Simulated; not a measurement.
# Molecular dynamics, with input and output: Si₂H₅Cl₂F (part 1 of 5)

The run: molecular dynamics of Si₂H₅Cl₂F. Method and program: RKS BHLYP-D4/def2-SVP.

It belongs to a series of runs on one base structure; here: dynamics from the highest image of the converged band. Figures and captions count atoms from 1; the log counts them from 0 in places.

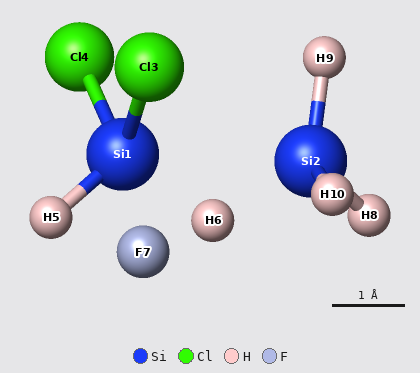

**Figure 1.** The input geometry (ball-and-stick view, seen at a tilt; atoms are numbered from 1 in the order of the input). Bond lengths as drawn: Cl–Si 2.05 to 2.11 Å and H–Si 1.46 to 1.49 Å.

## Key numbers

- outcome: finished
- mean temperature over the second half: 1829 K
- trajectory: 118 steps, 59 fs
- ensemble: nve
- temperature in the input: 300.0 K
- time step: 0.5 fs
- potential energy (last step): −43585.9576 eV
- mean-field energy (last step): −43585.5873 eV
- largest force (length of the vector) (last step): 3.725 eV/Å
- hardware: 2 threads of Arm Neoverse V1, 24 GiB of memory available, shared host
- wall time: 6.5 min (CPU time 13 min)
- peak memory: 0.27 GiB

## Notes

So short a trajectory is not equilibrated.

## Input file
```yaml
crystal:
  periodic: [false, false, false]
  atoms:
    - { symbol: Si, position_ang: [-0.203387, 1.180604, -0.222427] }
    - { symbol: Si, position_ang: [0.210724, -1.403306, 0.022385] }
    - { symbol: Cl, position_ang: [-1.066415, 0.53255, -2.037557] }
    - { symbol: Cl, position_ang: [-1.841488, 1.69123, 0.891698] }
    - { symbol: H, position_ang: [0.636019, 2.249121, -0.755809] }
    - { symbol: H, position_ang: [0.719507, 0.117521, 0.823166] }
    - { symbol: F, position_ang: [0.94429, 1.173008, 1.305022] }
    - { symbol: H, position_ang: [0.884507, -2.037505, 1.18436] }
    - { symbol: H, position_ang: [-1.213786, -1.770423, 0.007903] }
    - { symbol: H, position_ang: [0.930031, -1.7327, -1.21894] }
basis:
  gaussian: { orbitals: def2-SVP }
hamiltonian:
  xc: { name: BHLYP }
  dispersion: d4
md:
  timestep: 0.5
  n_steps: 118
  ensemble: nve
  temperature: 300.0
  initial_velocities: maxwell_boltzmann
  seed: 6734
```

Launch command:
```bash
dft run input.yaml --threads 2 --pin off --max-ram 3072MiB --backend cpu --events-out ev --progress --plain --runs-dir out
```

## What the program printed
```
Engine: dft, aarch64-unknown-linux-gnu
Functional definition: BHLYP
  parameter a = 0.5
  exchange = (1 - a)*b88_x + a*exact_x
  correlation = lyp_c
1108 factors; integrals over basis functions are off by at most 5.5e-4 eV
mean field evaluation 1: about -43581.6090 eV, gradient 3.0e1 eV
mean field evaluation 2: about -43581.0518 eV, gradient 3.7e1 eV
mean field evaluation 4: about -43583.3220 eV, gradient 1.3e0 eV
mean field evaluation 8: about -43583.3265 eV, gradient 8.4e-3 eV
mean field -43583.32654106 eV, -1601.6577085443 hartree, gradient 3.3e-5 eV, S^2 0.000000; 0 other end points of the search recorded, 0 dependent functions left out
the calculation of the forces begins
reference -43583.32671734 eV, -1601.6577150223 hartree; 38, 38 occupied and 73, 73 virtual orbitals, 1108 factors
md step     0: t =     0.00 fs  T =   300.0 K  F+E_penalty+E_count = -43583.74888765 eV  E_kin = 0.310224 eV  conserved = -43583.43866365 eV  (24 SCF iters)
these checks for a lower state are left out or cut short: starts, cluster_reference, orbital_swaps, neighbouring_geometries, increment
1108 factors; integrals over basis functions are off by at most 5.7e-4 eV
mean field evaluation 16: about -43583.3242 eV, gradient 1.8e-3 eV
mean field -43583.32450279 eV, -1601.6576336391 hartree, gradient 4.1e-5 eV, S^2 0.000000; 0 other end points of the search recorded, 0 dependent functions left out
the calculation of the forces begins
reference -43583.32467902 eV, -1601.6576401154 hartree; 38, 38 occupied and 73, 73 virtual orbitals, 1108 factors
md step     1: t =     0.50 fs  T =   297.9 K  F+E_penalty+E_count = -43583.74671400 eV  E_kin = 0.308084 eV  conserved = -43583.43863010 eV  (25 SCF iters)
[... from here on the SCF iterations and repeated set-up lines of each step are left out, up to the last step ...]
md step     2: t =     1.00 fs  T =   291.6 K  F+E_penalty+E_count = -43583.74012841 eV  E_kin = 0.301573 eV  conserved = -43583.43855540 eV  (24 SCF iters)
md step     3: t =     1.50 fs  T =   282.2 K  F+E_penalty+E_count = -43583.73028328 eV  E_kin = 0.291829 eV  conserved = -43583.43845421 eV  (26 SCF iters)
md step     4: t =     2.00 fs  T =   271.2 K  F+E_penalty+E_count = -43583.71876432 eV  E_kin = 0.280421 eV  conserved = -43583.43834370 eV  (26 SCF iters)
md step     5: t =     2.50 fs  T =   260.2 K  F+E_penalty+E_count = -43583.70732535 eV  E_kin = 0.269087 eV  conserved = -43583.43823861 eV  (26 SCF iters)
md step     6: t =     3.00 fs  T =   250.9 K  F+E_penalty+E_count = -43583.69763469 eV  E_kin = 0.259481 eV  conserved = -43583.43815329 eV  (26 SCF iters)
md step     7: t =     3.50 fs  T =   244.6 K  F+E_penalty+E_count = -43583.69105395 eV  E_kin = 0.252957 eV  conserved = -43583.43809738 eV  (26 SCF iters)
md step     8: t =     4.00 fs  T =   242.2 K  F+E_penalty+E_count = -43583.68848431 eV  E_kin = 0.250408 eV  conserved = -43583.43807583 eV  (26 SCF iters)
md step     9: t =     4.50 fs  T =   243.9 K  F+E_penalty+E_count = -43583.69028906 eV  E_kin = 0.252200 eV  conserved = -43583.43808888 eV  (25 SCF iters)
md step    10: t =     5.00 fs  T =   249.7 K  F+E_penalty+E_count = -43583.69629444 eV  E_kin = 0.258163 eV  conserved = -43583.43813190 eV  (26 SCF iters)
md step    11: t =     5.50 fs  T =   258.8 K  F+E_penalty+E_count = -43583.70586311 eV  E_kin = 0.267666 eV  conserved = -43583.43819699 eV  (26 SCF iters)
md step    12: t =     6.00 fs  T =   270.5 K  F+E_penalty+E_count = -43583.71802420 eV  E_kin = 0.279749 eV  conserved = -43583.43827554 eV  (26 SCF iters)
md step    13: t =     6.50 fs  T =   283.6 K  F+E_penalty+E_count = -43583.73163420 eV  E_kin = 0.293277 eV  conserved = -43583.43835690 eV  (26 SCF iters)
md step    14: t =     7.00 fs  T =   297.0 K  F+E_penalty+E_count = -43583.74555387 eV  E_kin = 0.307122 eV  conserved = -43583.43843169 eV  (26 SCF iters)
md step    15: t =     7.50 fs  T =   309.8 K  F+E_penalty+E_count = -43583.75880947 eV  E_kin = 0.320317 eV  conserved = -43583.43849284 eV  (26 SCF iters)
md step    16: t =     8.00 fs  T =   321.2 K  F+E_penalty+E_count = -43583.77071497 eV  E_kin = 0.332178 eV  conserved = -43583.43853700 eV  (26 SCF iters)
md step    17: t =     8.50 fs  T =   331.1 K  F+E_penalty+E_count = -43583.78093296 eV  E_kin = 0.342368 eV  conserved = -43583.43856512 eV  (25 SCF iters)
md step    18: t =     9.00 fs  T =   339.3 K  F+E_penalty+E_count = -43583.78946417 eV  E_kin = 0.350884 eV  conserved = -43583.43858021 eV  (26 SCF iters)
md step    19: t =     9.50 fs  T =   346.2 K  F+E_penalty+E_count = -43583.79658948 eV  E_kin = 0.358004 eV  conserved = -43583.43858567 eV  (32 SCF iters)
md step    20: t =    10.00 fs  T =   352.2 K  F+E_penalty+E_count = -43583.80280995 eV  E_kin = 0.364232 eV  conserved = -43583.43857757 eV  (32 SCF iters)
md step    21: t =    10.50 fs  T =   358.1 K  F+E_penalty+E_count = -43583.80887008 eV  E_kin = 0.370325 eV  conserved = -43583.43854531 eV  (32 SCF iters, 3 dispersion substeps)
md step    22: t =    11.00 fs  T =   365.0 K  F+E_penalty+E_count = -43583.81589223 eV  E_kin = 0.377420 eV  conserved = -43583.43847182 eV  (32 SCF iters, 3 dispersion substeps)
md step    23: t =    11.50 fs  T =   374.5 K  F+E_penalty+E_count = -43583.82556935 eV  E_kin = 0.387220 eV  conserved = -43583.43834975 eV  (32 SCF iters, 3 dispersion substeps)
md step    24: t =    12.00 fs  T =   388.8 K  F+E_penalty+E_count = -43583.84020118 eV  E_kin = 0.402000 eV  conserved = -43583.43820118 eV  (32 SCF iters, 3 dispersion substeps)
md step    25: t =    12.50 fs  T =   410.2 K  F+E_penalty+E_count = -43583.86230695 eV  E_kin = 0.424222 eV  conserved = -43583.43808530 eV  (32 SCF iters, 3 dispersion substeps)
md step    26: t =    13.00 fs  T =   440.6 K  F+E_penalty+E_count = -43583.89371910 eV  E_kin = 0.455638 eV  conserved = -43583.43808119 eV  (32 SCF iters, 3 dispersion substeps)
md step    27: t =    13.50 fs  T =   479.8 K  F+E_penalty+E_count = -43583.93443416 eV  E_kin = 0.496190 eV  conserved = -43583.43824424 eV  (32 SCF iters, 3 dispersion substeps)
md step    28: t =    14.00 fs  T =   525.4 K  F+E_penalty+E_count = -43583.98185219 eV  E_kin = 0.543289 eV  conserved = -43583.43856314 eV  (32 SCF iters, 3 dispersion substeps)
md step    29: t =    14.50 fs  T =   572.6 K  F+E_penalty+E_count = -43584.03102263 eV  E_kin = 0.592075 eV  conserved = -43583.43894785 eV  (32 SCF iters, 3 dispersion substeps)
md step    30: t =    15.00 fs  T =   615.8 K  F+E_penalty+E_count = -43584.07605154 eV  E_kin = 0.636789 eV  conserved = -43583.43926287 eV  (31 SCF iters, 3 dispersion substeps)
md step    31: t =    15.50 fs  T =   650.6 K  F+E_penalty+E_count = -43584.11218217 eV  E_kin = 0.672800 eV  conserved = -43583.43938213 eV  (31 SCF iters, 3 dispersion substeps)
md step    32: t =    16.00 fs  T =   675.4 K  F+E_penalty+E_count = -43584.13770547 eV  E_kin = 0.698461 eV  conserved = -43583.43924434 eV  (31 SCF iters, 3 dispersion substeps)
md step    33: t =    16.50 fs  T =   692.4 K  F+E_penalty+E_count = -43584.15490434 eV  E_kin = 0.716029 eV  conserved = -43583.43887502 eV  (32 SCF iters, 3 dispersion substeps)
md step    34: t =    17.00 fs  T =   707.2 K  F+E_penalty+E_count = -43584.16963734 eV  E_kin = 0.731254 eV  conserved = -43583.43838304 eV  (32 SCF iters, 3 dispersion substeps)
md step    35: t =    17.50 fs  T =   726.9 K  F+E_penalty+E_count = -43584.18962254 eV  E_kin = 0.751692 eV  conserved = -43583.43793083 eV  (26 SCF iters, 3 dispersion substeps)
md step    36: t =    18.00 fs  T =   758.4 K  F+E_penalty+E_count = -43584.22192561 eV  E_kin = 0.784248 eV  conserved = -43583.43767760 eV  (32 SCF iters, 3 dispersion substeps)
md step    37: t =    18.50 fs  T =   805.3 K  F+E_penalty+E_count = -43584.27050934 eV  E_kin = 0.832791 eV  conserved = -43583.43771874 eV  (32 SCF iters, 3 dispersion substeps)
md step    38: t =    19.00 fs  T =   867.2 K  F+E_penalty+E_count = -43584.33475876 eV  E_kin = 0.896710 eV  conserved = -43583.43804914 eV  (32 SCF iters, 3 dispersion substeps)
md step    39: t =    19.50 fs  T =   939.0 K  F+E_penalty+E_count = -43584.40954464 eV  E_kin = 0.970977 eV  conserved = -43583.43856735 eV  (32 SCF iters, 3 dispersion substeps)
md step    40: t =    20.00 fs  T =  1013.1 K  F+E_penalty+E_count = -43584.48675934 eV  E_kin = 1.047638 eV  conserved = -43583.43912174 eV  (32 SCF iters, 3 dispersion substeps)
md step    41: t =    20.50 fs  T =  1081.3 K  F+E_penalty+E_count = -43584.55767489 eV  E_kin = 1.118114 eV  conserved = -43583.43956104 eV  (32 SCF iters, 3 dispersion substeps)
md step    42: t =    21.00 fs  T =  1136.8 K  F+E_penalty+E_count = -43584.61530802 eV  E_kin = 1.175529 eV  conserved = -43583.43977935 eV  (32 SCF iters, 3 dispersion substeps)
md step    43: t =    21.50 fs  T =  1176.3 K  F+E_penalty+E_count = -43584.65612097 eV  E_kin = 1.216387 eV  conserved = -43583.43973406 eV  (32 SCF iters, 3 dispersion substeps)
md step    44: t =    22.00 fs  T =  1200.4 K  F+E_penalty+E_count = -43584.68071234 eV  E_kin = 1.241258 eV  conserved = -43583.43945423 eV  (32 SCF iters, 3 dispersion substeps)
md step    45: t =    22.50 fs  T =  1213.0 K  F+E_penalty+E_count = -43584.69338006 eV  E_kin = 1.254347 eV  conserved = -43583.43903260 eV  (32 SCF iters, 3 dispersion substeps)
md step    46: t =    23.00 fs  T =  1220.5 K  F+E_penalty+E_count = -43584.70067088 eV  E_kin = 1.262068 eV  conserved = -43583.43860338 eV  (32 SCF iters, 3 dispersion substeps)
md step    47: t =    23.50 fs  T =  1229.1 K  F+E_penalty+E_count = -43584.70928694 eV  E_kin = 1.270986 eV  conserved = -43583.43830062 eV  (32 SCF iters, 3 dispersion substeps)
md step    48: t =    24.00 fs  T =  1243.4 K  F+E_penalty+E_count = -43584.72400105 eV  E_kin = 1.285791 eV  conserved = -43583.43821028 eV  (32 SCF iters, 3 dispersion substeps)
md step    49: t =    24.50 fs  T =  1264.9 K  F+E_penalty+E_count = -43584.74631064 eV  E_kin = 1.307971 eV  conserved = -43583.43834007 eV  (32 SCF iters, 3 dispersion substeps)
md step    50: t =    25.00 fs  T =  1291.6 K  F+E_penalty+E_count = -43584.77428765 eV  E_kin = 1.335664 eV  conserved = -43583.43862400 eV  (26 SCF iters, 3 dispersion substeps)
md step    51: t =    25.50 fs  T =  1319.6 K  F+E_penalty+E_count = -43584.80356168 eV  E_kin = 1.364604 eV  conserved = -43583.43895733 eV  (26 SCF iters, 3 dispersion substeps)
md step    52: t =    26.00 fs  T =  1343.9 K  F+E_penalty+E_count = -43584.82892055 eV  E_kin = 1.389681 eV  conserved = -43583.43923975 eV  (25 SCF iters, 3 dispersion substeps)
md step    53: t =    26.50 fs  T =  1360.1 K  F+E_penalty+E_count = -43584.84588097 eV  E_kin = 1.406477 eV  conserved = -43583.43940355 eV  (26 SCF iters, 3 dispersion substeps)
md step    54: t =    27.00 fs  T =  1365.8 K  F+E_penalty+E_count = -43584.85177288 eV  E_kin = 1.412349 eV  conserved = -43583.43942361 eV  (25 SCF iters, 3 dispersion substeps)
md step    55: t =    27.50 fs  T =  1360.5 K  F+E_penalty+E_count = -43584.84617516 eV  E_kin = 1.406864 eV  conserved = -43583.43931098 eV  (24 SCF iters, 3 dispersion substeps)
md step    56: t =    28.00 fs  T =  1345.8 K  F+E_penalty+E_count = -43584.83078094 eV  E_kin = 1.391681 eV  conserved = -43583.43909992 eV  (23 SCF iters, 3 dispersion substeps)
md step    57: t =    28.50 fs  T =  1324.9 K  F+E_penalty+E_count = -43584.80887773 eV  E_kin = 1.370041 eV  conserved = -43583.43883646 eV  (24 SCF iters, 3 dispersion substeps)
md step    58: t =    29.00 fs  T =  1301.7 K  F+E_penalty+E_count = -43584.78463144 eV  E_kin = 1.346065 eV  conserved = -43583.43856629 eV  (24 SCF iters, 3 dispersion substeps)
md step    59: t =    29.50 fs  T =  1280.4 K  F+E_penalty+E_count = -43584.76234020 eV  E_kin = 1.324009 eV  conserved = -43583.43833118 eV  (25 SCF iters, 3 dispersion substeps)
md step    60: t =    30.00 fs  T =  1264.5 K  F+E_penalty+E_count = -43584.74576163 eV  E_kin = 1.307599 eV  conserved = -43583.43816275 eV  (25 SCF iters, 3 dispersion substeps)
md step    61: t =    30.50 fs  T =  1256.7 K  F+E_penalty+E_count = -43584.73759856 eV  E_kin = 1.299518 eV  conserved = -43583.43808020 eV  (25 SCF iters, 3 dispersion substeps)
md step    62: t =    31.00 fs  T =  1258.2 K  F+E_penalty+E_count = -43584.73918803 eV  E_kin = 1.301100 eV  conserved = -43583.43808797 eV  (26 SCF iters, 3 dispersion substeps)
md step    63: t =    31.50 fs  T =  1269.0 K  F+E_penalty+E_count = -43584.75042206 eV  E_kin = 1.312245 eV  conserved = -43583.43817708 eV  (26 SCF iters, 3 dispersion substeps)
md step    64: t =    32.00 fs  T =  1287.7 K  F+E_penalty+E_count = -43584.76989849 eV  E_kin = 1.331574 eV  conserved = -43583.43832464 eV  (25 SCF iters, 3 dispersion substeps)
md step    65: t =    32.50 fs  T =  1312.1 K  F+E_penalty+E_count = -43584.79529103 eV  E_kin = 1.356793 eV  conserved = -43583.43849822 eV  (25 SCF iters, 3 dispersion substeps)
md step    66: t =    33.00 fs  T =  1339.6 K  F+E_penalty+E_count = -43584.82388841 eV  E_kin = 1.385231 eV  conserved = -43583.43865781 eV  (25 SCF iters, 3 dispersion substeps)
md step    67: t =    33.50 fs  T =  1367.9 K  F+E_penalty+E_count = -43584.85323301 eV  E_kin = 1.414469 eV  conserved = -43583.43876445 eV  (23 SCF iters, 3 dispersion substeps)
md step    68: t =    34.00 fs  T =  1395.4 K  F+E_penalty+E_count = -43584.88172947 eV  E_kin = 1.442938 eV  conserved = -43583.43879122 eV  (24 SCF iters, 3 dispersion substeps)
md step    69: t =    34.50 fs  T =  1421.9 K  F+E_penalty+E_count = -43584.90905185 eV  E_kin = 1.470318 eV  conserved = -43583.43873339 eV  (24 SCF iters, 3 dispersion substeps)
md step    70: t =    35.00 fs  T =  1448.2 K  F+E_penalty+E_count = -43584.93618299 eV  E_kin = 1.497569 eV  conserved = -43583.43861422 eV  (26 SCF iters, 3 dispersion substeps)
md step    71: t =    35.50 fs  T =  1476.2 K  F+E_penalty+E_count = -43584.96501169 eV  E_kin = 1.526531 eV  conserved = -43583.43848099 eV  (26 SCF iters, 3 dispersion substeps)
md step    72: t =    36.00 fs  T =  1507.8 K  F+E_penalty+E_count = -43584.99758420 eV  E_kin = 1.559195 eV  conserved = -43583.43838918 eV  (26 SCF iters, 3 dispersion substeps)
md step    73: t =    36.50 fs  T =  1544.3 K  F+E_penalty+E_count = -43585.03527227 eV  E_kin = 1.596894 eV  conserved = -43583.43837789 eV  (25 SCF iters, 3 dispersion substeps)
md step    74: t =    37.00 fs  T =  1585.7 K  F+E_penalty+E_count = -43585.07818797 eV  E_kin = 1.639732 eV  conserved = -43583.43845552 eV  (26 SCF iters, 3 dispersion substeps)
md step    75: t =    37.50 fs  T =  1630.9 K  F+E_penalty+E_count = -43585.12506310 eV  E_kin = 1.686466 eV  conserved = -43583.43859747 eV  (26 SCF iters, 3 dispersion substeps)
md step    76: t =    38.00 fs  T =  1677.7 K  F+E_penalty+E_count = -43585.17360557 eV  E_kin = 1.734843 eV  conserved = -43583.43876263 eV  (26 SCF iters, 3 dispersion substeps)
md step    77: t =    38.50 fs  T =  1723.5 K  F+E_penalty+E_count = -43585.22111665 eV  E_kin = 1.782205 eV  conserved = -43583.43891181 eV  (26 SCF iters, 3 dispersion substeps)
md step    78: t =    39.00 fs  T =  1765.9 K  F+E_penalty+E_count = -43585.26509114 eV  E_kin = 1.826070 eV  conserved = -43583.43902065 eV  (26 SCF iters, 3 dispersion substeps)
md step    79: t =    39.50 fs  T =  1803.1 K  F+E_penalty+E_count = -43585.30361067 eV  E_kin = 1.864530 eV  conserved = -43583.43908055 eV  (26 SCF iters, 3 dispersion substeps)
md step    80: t =    40.00 fs  T =  1833.9 K  F+E_penalty+E_count = -43585.33550377 eV  E_kin = 1.896410 eV  conserved = -43583.43909332 eV  (26 SCF iters, 3 dispersion substeps)
md step    81: t =    40.50 fs  T =  1858.0 K  F+E_penalty+E_count = -43585.36034661 eV  E_kin = 1.921283 eV  conserved = -43583.43906406 eV  (26 SCF iters, 3 dispersion substeps)
md step    82: t =    41.00 fs  T =  1875.5 K  F+E_penalty+E_count = -43585.37839487 eV  E_kin = 1.939395 eV  conserved = -43583.43899975 eV  (32 SCF iters, 3 dispersion substeps)
md step    83: t =    41.50 fs  T =  1887.3 K  F+E_penalty+E_count = -43585.39048321 eV  E_kin = 1.951577 eV  conserved = -43583.43890662 eV  (32 SCF iters, 3 dispersion substeps)
md step    84: t =    42.00 fs  T =  1894.5 K  F+E_penalty+E_count = -43585.39790356 eV  E_kin = 1.959108 eV  conserved = -43583.43879553 eV  (32 SCF iters, 3 dispersion substeps)
md step    85: t =    42.50 fs  T =  1898.8 K  F+E_penalty+E_count = -43585.40223580 eV  E_kin = 1.963557 eV  conserved = -43583.43867888 eV  (32 SCF iters, 3 dispersion substeps)
md step    86: t =    43.00 fs  T =  1901.8 K  F+E_penalty+E_count = -43585.40514413 eV  E_kin = 1.966574 eV  conserved = -43583.43856982 eV  (32 SCF iters, 3 dispersion substeps)
md step    87: t =    43.50 fs  T =  1904.8 K  F+E_penalty+E_count = -43585.40815894 eV  E_kin = 1.969678 eV  conserved = -43583.43848124 eV  (32 SCF iters, 3 dispersion substeps)
md step    88: t =    44.00 fs  T =  1909.0 K  F+E_penalty+E_count = -43585.41247943 eV  E_kin = 1.974055 eV  conserved = -43583.43842477 eV  (32 SCF iters, 3 dispersion substeps)
md step    89: t =    44.50 fs  T =  1915.1 K  F+E_penalty+E_count = -43585.41882364 eV  E_kin = 1.980417 eV  conserved = -43583.43840658 eV  (32 SCF iters, 3 dispersion substeps)
md step    90: t =    45.00 fs  T =  1923.4 K  F+E_penalty+E_count = -43585.42734706 eV  E_kin = 1.988918 eV  conserved = -43583.43842914 eV  (32 SCF iters, 3 dispersion substeps)
md step    91: t =    45.50 fs  T =  1933.3 K  F+E_penalty+E_count = -43585.43762526 eV  E_kin = 1.999136 eV  conserved = -43583.43848882 eV  (26 SCF iters, 3 dispersion substeps)
md step    92: t =    46.00 fs  T =  1943.9 K  F+E_penalty+E_count = -43585.44871811 eV  E_kin = 2.010144 eV  conserved = -43583.43857379 eV  (32 SCF iters, 3 dispersion substeps)
md step    93: t =    46.50 fs  T =  1954.1 K  F+E_penalty+E_count = -43585.45933977 eV  E_kin = 2.020673 eV  conserved = -43583.43866667 eV  (32 SCF iters, 3 dispersion substeps)
md step    94: t =    47.00 fs  T =  1962.5 K  F+E_penalty+E_count = -43585.46813135 eV  E_kin = 2.029389 eV  conserved = -43583.43874282 eV  (32 SCF iters, 3 dispersion substeps)
md step    95: t =    47.50 fs  T =  1968.2 K  F+E_penalty+E_count = -43585.47401920 eV  E_kin = 2.035241 eV  conserved = -43583.43877794 eV  (32 SCF iters, 3 dispersion substeps)
md step    96: t =    48.00 fs  T =  1970.7 K  F+E_penalty+E_count = -43585.47657123 eV  E_kin = 2.037815 eV  conserved = -43583.43875593 eV  (32 SCF iters, 3 dispersion substeps)
md step    97: t =    48.50 fs  T =  1970.4 K  F+E_penalty+E_count = -43585.47623214 eV  E_kin = 2.037557 eV  conserved = -43583.43867554 eV  (32 SCF iters, 3 dispersion substeps)
md step    98: t =    49.00 fs  T =  1968.7 K  F+E_penalty+E_count = -43585.47432364 eV  E_kin = 2.035767 eV  conserved = -43583.43855648 eV  (32 SCF iters, 3 dispersion substeps)
md step    99: t =    49.50 fs  T =  1967.3 K  F+E_penalty+E_count = -43585.47274837 eV  E_kin = 2.034316 eV  conserved = -43583.43843222 eV  (32 SCF iters, 3 dispersion substeps)
md step   100: t =    50.00 fs  T =  1968.1 K  F+E_penalty+E_count = -43585.47347568 eV  E_kin = 2.035137 eV  conserved = -43583.43833884 eV  (32 SCF iters, 3 dispersion substeps)
md step   101: t =    50.50 fs  T =  1972.5 K  F+E_penalty+E_count = -43585.47799221 eV  E_kin = 2.039692 eV  conserved = -43583.43829999 eV  (32 SCF iters, 3 dispersion substeps)
md step   102: t =    51.00 fs  T =  1981.1 K  F+E_penalty+E_count = -43585.48694465 eV  E_kin = 2.048628 eV  conserved = -43583.43831651 eV  (32 SCF iters, 3 dispersion substeps)
md step   103: t =    51.50 fs  T =  1993.8 K  F+E_penalty+E_count = -43585.50011673 eV  E_kin = 2.061747 eV  conserved = -43583.43836954 eV  (32 SCF iters, 3 dispersion substeps)
md step   104: t =    52.00 fs  T =  2009.8 K  F+E_penalty+E_count = -43585.51670372 eV  E_kin = 2.078272 eV  conserved = -43583.43843211 eV  (32 SCF iters, 3 dispersion substeps)
```
